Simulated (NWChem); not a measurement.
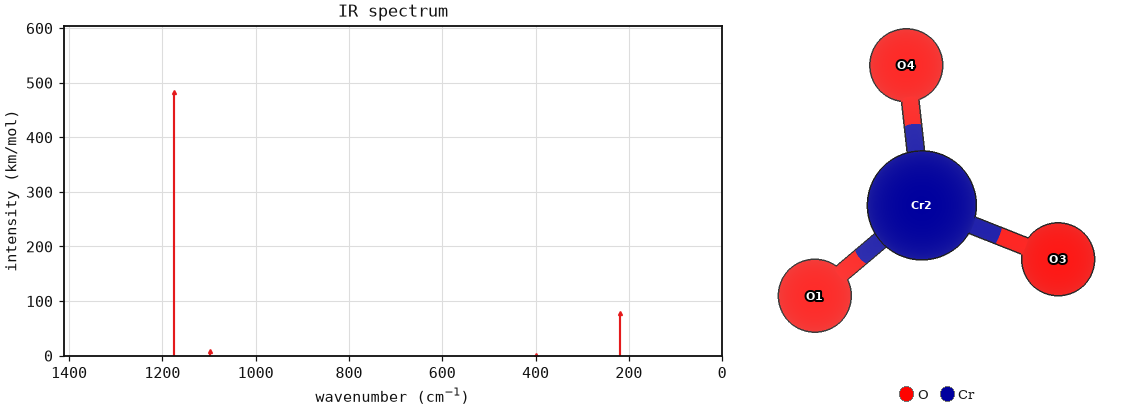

Infrared spectrum of CrO₃ (chromic anhydride), SMILES [O]=[Cr](=[O])=[O], singlet. Unscaled harmonic wavenumbers and double-harmonic intensities, PBE0/6-31G(d) in NWChem, at a geometry relaxed at this level, isolated molecule. Modes within 2 cm⁻¹ of each other count as one line, with their intensities summed.

**List the modes.**

| cm⁻¹ | km/mol |
| --- | --- |
| 219.2 | 78.5 |
| 399.4 (×2) | 0.5 |
| 1097.7 | 8.0 |
| 1175.3 (×2) | 483.4 |

Caveats: double-zeta basis.

Run time: the NWChem run behind this (4 atoms in its input) took 2.2 min of wall time on one thread of Intel Xeon 6975P-C (Granite Rapids). The command was `nwchem cro3.nw > cro3.out`. The host was shared with other jobs.
